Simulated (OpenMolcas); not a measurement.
## Single-point calculation of SOF$_{2}$ (part 2 of 2)

Continued. System: SOF$_{2}$. Method: PBE/STO-3G, UKS (OpenMolcas 26.06). A bond length was changed on purpose from its optimised value.

Geometry of the input (Å):
```
O  0.4378  0.0850  -2.5266
S  -0.6459  -0.4078  -1.7545
F  -1.6190  0.8226  -1.5084
F  0.3433  -0.4446  1.2631
```

**Output, continued**
```
Iter     Tot. PBE        One-elec.       Two-elec.     Energy      Max Dij or  Max Fij      DNorm      TNorm      AccCon     Time
         Energy          Energy          Energy        Change      Delta Norm                                                in Sec.
   1  -662.816512286 -1290.963667129   470.842326811   0.00E+00    4.08E-01*   2.63E-01*    1.00E+01   1.19E+02   None         0.
   2  -657.899811783 -1305.826425820   490.621786005   4.92E+00*   6.87E-01*   3.85E-01*    9.73E+00   1.23E+02   EDIIS        0.
   3  -660.876914199 -1296.172732504   477.990990273  -2.98E+00*   4.87E-01*   2.02E-01*    4.71E+00   1.20E+02   EDIIS        0.
   4  -661.785087171 -1292.282593079   473.192677876  -9.08E-01*   1.58E-01*   1.74E-01*    4.52E+00   1.20E+02   EDIIS        0.
   5  -658.658371158 -1304.670580822   488.707381633   3.13E+00*   2.67E-01*   5.98E-03*    5.37E+00   1.22E+02   EDIIS        0.
   6  -663.987565188 -1294.751201086   473.458807867  -5.33E+00*   8.53E-01*   7.52E-02*    2.85E+00   1.20E+02   EDIIS        0.
   7  -663.411843619 -1290.948493317   470.231821666   5.76E-01*   7.84E-01*   4.44E-02*    3.53E+00   1.19E+02   EDIIS        0.
   8  -663.673466971 -1291.791237475   470.812942472  -2.62E-01*   7.49E-01*   2.06E-02*    2.33E+00   1.19E+02   EDIIS        0.
   9  -663.574369157 -1296.040672577   475.161475389   9.91E-02*   5.17E-01*   1.36E-02*    2.16E+00   1.20E+02   EDIIS        0.
  10  -663.960784344 -1294.797768143   473.532155767  -3.86E-01*   5.91E-01*   1.58E-02*    1.26E+00   1.20E+02   EDIIS        0.
  11  -664.016388624 -1294.254127131   472.932910476  -5.56E-02*   2.47E-01*   2.71E-02*    1.29E+00   1.20E+02   EDIIS        0.
  12  -664.011554404 -1293.856252939   472.539870503   4.83E-03*   2.72E-01*   1.72E-02*    6.65E-01   1.20E+02   EDIIS        0.
  13  -664.025412030 -1294.265811243   472.935571181  -1.39E-02*   1.71E-01*   7.60E-03*    4.45E-01   1.20E+02   EDIIS        0.
  14  -664.027967960 -1294.282595348   472.949799356  -2.56E-03*   4.58E-02*   5.01E-03*    2.99E-01   1.20E+02   EDIIS        0.
  15  -664.027236591 -1294.187168836   472.855104214   7.31E-04*   4.72E-02*   3.85E-03*    1.41E-01   1.20E+02   c2DIIS       0.
  16  -664.028347280 -1294.265026418   472.931851106  -1.11E-03*   1.38E-01*   2.06E-03*    6.78E-02   1.20E+02   QNRc2DIIS    0.
  17  -664.028089682 -1294.209040090   472.876122377   2.58E-04*   1.34E-01*   6.48E-03*    1.94E-01   1.20E+02   QNRc2DIIS    0.
  18  -664.028543761 -1294.268972993   472.935601200  -4.54E-04*   1.11E-01*   4.28E-03*    1.77E-01   1.20E+02   QNRc2DIIS    0.
  19  -664.028687920 -1294.239817788   472.906301836  -1.44E-04*   8.21E-01*   3.39E-03*    1.39E-01   1.20E+02   QNRc2DIIS    0.
  20  -664.028828941 -1294.307592002   472.973935030  -1.41E-04*   1.03E-01*   6.30E-03*    1.10E+00   1.20E+02   QNRc2DIIS    0.
  21  -664.029193699 -1294.259383858   472.925362128  -3.65E-04*   3.84E-01*   3.64E-03*    1.51E-01   1.20E+02   QNRc2DIIS    0.
  22  -664.023059589 -1293.915154769   472.587267148   6.13E-03*   3.52E-01*   3.56E-02*    5.86E-01   1.20E+02   QNRc2DIIS    0.
  23  -664.029112611 -1294.228480927   472.894540283  -6.05E-03*   7.96E-02*   5.87E-03*    5.38E-01   1.20E+02   QNRc2DIIS    0.
  24  -664.029346857 -1294.222853199   472.888678310  -2.34E-04*   1.45E-02*   1.44E-03*    1.28E-01   1.20E+02   QNRc2DIIS    0.
  25  -664.029362516 -1294.224447327   472.890256779  -1.57E-05*   7.82E-03*   1.18E-03*    2.15E-02   1.20E+02   QNRc2DIIS    0.
  26  -664.029355165 -1294.226996718   472.892813522   7.35E-06*   1.58E-02*   1.31E-03*    1.16E-02   1.20E+02   QNRc2DIIS    0.
  27  -664.029374468 -1294.217730539   472.883528039  -1.93E-05*   4.38E-02*   7.89E-04*    2.39E-02   1.20E+02   QNRc2DIIS    0.
  28  -664.029391377 -1294.203966269   472.869746861  -1.69E-05*   4.01E-02*   3.82E-04*    6.29E-02   1.20E+02   QNRc2DIIS    0.
  29  -664.029399319 -1294.199123384   472.864896033  -7.94E-06*   4.97E-02*   7.42E-04*    5.72E-02   1.20E+02   QNRc2DIIS    0.
  30  -664.029402399 -1294.192929865   472.858699434  -3.08E-06*   1.18E-01*   1.23E-03*    7.04E-02   1.20E+02   QNRc2DIIS    0.
  31  -664.029429842 -1294.206242333   472.871984459  -2.74E-05*   3.96E-02*   6.88E-04*    1.67E-01   1.20E+02   QNRc2DIIS    0.
  32  -664.029436502 -1294.206786956   472.872522422  -6.66E-06*   3.44E-02*   2.65E-04*    5.50E-02   1.20E+02   QNRc2DIIS    0.
  33  -664.029433312 -1294.206454188   472.872192844   3.19E-06*   1.56E-01*   2.42E-04*    4.77E-02   1.20E+02   QNRc2DIIS    0.
  34  -664.029443547 -1294.205332488   472.871060910  -1.02E-05*   6.67E-03*   2.19E-04*    2.14E-01   1.20E+02   QNRc2DIIS    0.
  35  -664.029444002 -1294.202502599   472.868230566  -4.55E-07*   1.31E-02*   3.47E-05*    9.82E-03   1.20E+02   QNRc2DIIS    0.
  36  -664.029444085 -1294.202920107   472.868647990  -8.36E-08*   5.47E-04*   8.15E-06*    1.77E-02   1.20E+02   QNRc2DIIS    0.
  37  -664.029444087 -1294.202882676   472.868610558  -1.38E-09*   3.72E-04*   4.98E-06*    7.39E-04   1.20E+02   QNRc2DIIS    0.
  38  -664.029444087 -1294.202885448   472.868613329  -4.25E-10*   4.67E-04*   5.51E-06*    5.03E-04   1.20E+02   QNRc2DIIS    0.
  39  -664.029444088 -1294.202828082   472.868555961  -1.18E-09*   4.95E-05*   3.39E-06*    6.41E-04   1.20E+02   QNRc2DIIS    0.
  40  -664.029444089 -1294.202830402   472.868558281  -1.72E-10*   2.62E-04*   3.35E-06*    7.12E-05   1.20E+02   QNRc2DIIS    0.
  41  -664.029444089 -1294.202830379   472.868558257  -8.74E-10*   1.74E-04*   3.17E-06*    3.76E-04   1.20E+02   QNRc2DIIS    0.
  42  -664.029444090 -1294.202831653   472.868559532  -5.54E-10*   4.15E-03*   3.04E-06*    2.50E-04   1.20E+02   QNRc2DIIS    0.
  43  -664.029444097 -1294.202873998   472.868601870  -6.46E-09*   4.46E-06    4.43E-07*    5.97E-03   1.20E+02   QNRc2DIIS    0.
  44  -664.029444097 -1294.202872896   472.868600768  -1.14E-12    6.17E-07    1.42E-08     8.02E-06   1.20E+02   QNRc2DIIS    0.

       Convergence after  44 Iterations
--

 *****************************************************************************************************************************
 *                                             SCF/KS-DFT Program, Final results                                             *
 *                                                       Final Results                                                       *
 *****************************************************************************************************************************

::    Total KS-DFT energy                            -664.0294440965
      One-electron energy                           -1294.2028728961
      Two-electron energy                             472.8686007677
      Nuclear repulsion energy                        157.3048280318
      Kinetic energy (interpolated)                   656.1442629210
      Virial theorem                                    1.0120174505
      Total spin, S(S+1)                                0.8890423394
      Total spin, S                                     0.5672592653
      Max non-diagonal density matrix element           0.0000003167
      Max non-diagonal Fock matrix element              0.0000000077

      All orbitals with orbital energies smaller than  E(LUMO)+0.5 are printed

++    Molecular orbitals:
      -------------------

      Title: UKS-DFT orbitals (alpha)

      Molecular orbitals for symmetry species 1: a

          Orbital            1         2         3         4         5         6         7         8         9        10
          Energy          -87.0889  -23.9299  -23.8216  -18.4623   -7.5047   -5.5272   -5.5175   -5.5049   -1.0317   -0.9201
          Occ. No.          1.0000    1.0000    1.0000    1.0000    1.0000    1.0000    1.0000    1.0000    1.0000    1.0000

          Orbital           11        12        13        14        15        16        17        18        19        20
          Energy           -0.8606   -0.4900   -0.3348   -0.2978   -0.2734   -0.1636   -0.1496   -0.1474   -0.1227   -0.0655
          Occ. No.          1.0000    1.0000    1.0000    1.0000    1.0000    1.0000    1.0000    1.0000    1.0000    1.0000

          Orbital           21        22        23        24
          Energy           -0.0655    0.0070    0.1528    0.3029
          Occ. No.          1.0000    0.0000    0.0000    0.0000

--

      All orbitals with orbital energies smaller than  E(LUMO)+0.5 are printed

++    Molecular orbitals:
      -------------------

      Title: UKS-DFT orbitals (beta)

      Molecular orbitals for symmetry species 1: a

          Orbital            1         2         3         4         5         6         7         8         9        10
          Energy          -87.0906  -23.9312  -23.8060  -18.4704   -7.5069   -5.5284   -5.5187   -5.5108   -1.0386   -0.9385
          Occ. No.          1.0000    1.0000    1.0000    1.0000    1.0000    1.0000    1.0000    1.0000    1.0000    1.0000

          Orbital           11        12        13        14        15        16        17        18        19        20
          Energy           -0.7958   -0.5050   -0.3418   -0.3286   -0.2864   -0.1738   -0.1545   -0.1340   -0.0419   -0.0371
          Occ. No.          1.0000    1.0000    1.0000    1.0000    1.0000    1.0000    1.0000    1.0000    1.0000    1.0000

          Orbital           21        22        23        24
          Energy           -0.0370   -0.0181    0.1448    0.2881
          Occ. No.          1.0000    0.0000    0.0000    0.0000

--

++    Molecular charges:
      ------------------

      Mulliken charges per centre and basis function type
      ---------------------------------------------------

                            O1                      S2                      F3                      F4
                     alpha        beta       alpha        beta       alpha        beta       alpha        beta
      1s           1.9737      1.9780      2.9096      2.9121      1.9891      1.9895      2.0000      2.0000
      2px          0.6126      0.7396      1.4793      1.5537      0.8380      0.8551      0.9998      0.9301
      2pz          0.5137      0.8637      1.5919      1.8120      0.9091      0.9721      0.9987      0.1623
      2py          0.8092      0.8439      1.5781      1.5927      0.7972      0.7960      1.0000      0.9992
      Total        3.9092      4.4251      7.5590      7.8705      4.5334      4.6127      4.9985      4.0916
      Total              8.3343                 15.4295                  9.1461                  9.0901

      Charge           -0.3343                  0.5705                 -0.1461                 -0.0901

      Total electronic charge=   42.000000

      Total            charge=   -0.000000
--

++    Molecular orbitals:
      -------------------

      Title: Natural orbitals

      Molecular orbitals for symmetry species 1: a

          Orbital            1         2         3         4         5         6         7         8         9        10
          Energy          -87.0897  -23.9305  -23.8138  -18.4647   -7.5056   -5.5276   -5.5180   -5.5078   -1.0245   -0.7675
          Occ. No.          2.0000    2.0000    2.0000    2.0000    2.0000    2.0000    2.0000    2.0000    2.0000    2.0000

          Orbital           11        12        13        14        15        16        17        18        19        20
          Energy           -0.8281   -0.3472   -0.2976   -0.3123   -0.2693   -0.1600   -0.0517   -0.0516   -0.4795   -0.1765
          Occ. No.          2.0000    2.0000    2.0000    2.0000    2.0000    2.0000    2.0000    2.0000    1.9999    1.9999

          Orbital           21        22        23        24
          Energy           -0.0712   -0.0384    0.1490    0.2953
          Occ. No.          1.3336    0.6664    0.0001    0.0001

--

++    Molecular properties:
      ---------------------

      Charge (e):
                      =   -0.0000
      Dipole Moment (debye):
      Origin of the operator (angstrom)=   -0.4407   -0.0523   -1.1769
                   X= -1.1363E+00               Y= -5.1879E-01               Z= -7.2501E-01           Total=  1.4443E+00
      Quadrupole Moment (debye*angstrom):
      Origin of the operator (angstrom)=   -0.4407   -0.0523   -1.1769
                  XX= -2.4514E+01              XY=  2.1020E-01              XZ=  1.1240E+00              YY= -2.3170E+01
                  YZ=  1.1393E+00              ZZ= -2.5846E+01
      In traceless form (debye*angstrom)
                  XX= -6.5521E-03              XY=  3.1530E-01              XZ=  1.6860E+00              YY=  2.0107E+00
                  YZ=  1.7090E+00              ZZ= -2.0041E+00
--

--- Stop Module: scf /rc=_RC_ALL_IS_WELL_ ---
--- Module scf spent 13 seconds ---

.##################.
.# Happy landing! #.
.##################.

    Timing: Wall=13.95 User=11.30 System=2.63
```

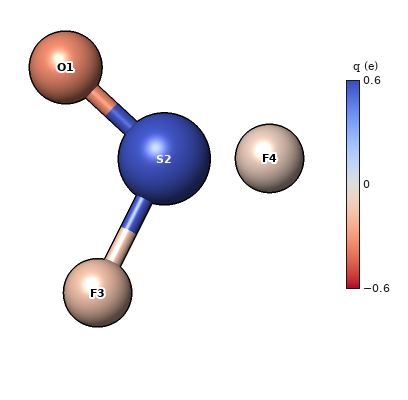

Figure 1. Mulliken charges, as the colour of each atom (ball-and-stick view, seen at a tilt; atoms are numbered from 1 in the order of the input). By element: O −0.33, S +0.57 and F −0.15 to −0.09 e.

**Results in brief**

- outcome: converged
- total energy: −664.029444 hartree
- basis functions: 24
- ⟨S²⟩: 0.889
- HOMO: −1.01 eV
- LUMO: −0.49 eV
- dipole moment: 1.44 debye
- wall time: 14 s
- peak memory: 0.37 GiB

**Remarks**

Also noted for this run: spin contamination. ⟨S²⟩ is 0.89 against 0.00 for a pure state: the solution is spin-contaminated.

Hardware: one thread of Arm Neoverse V1. The host was shared with other jobs.
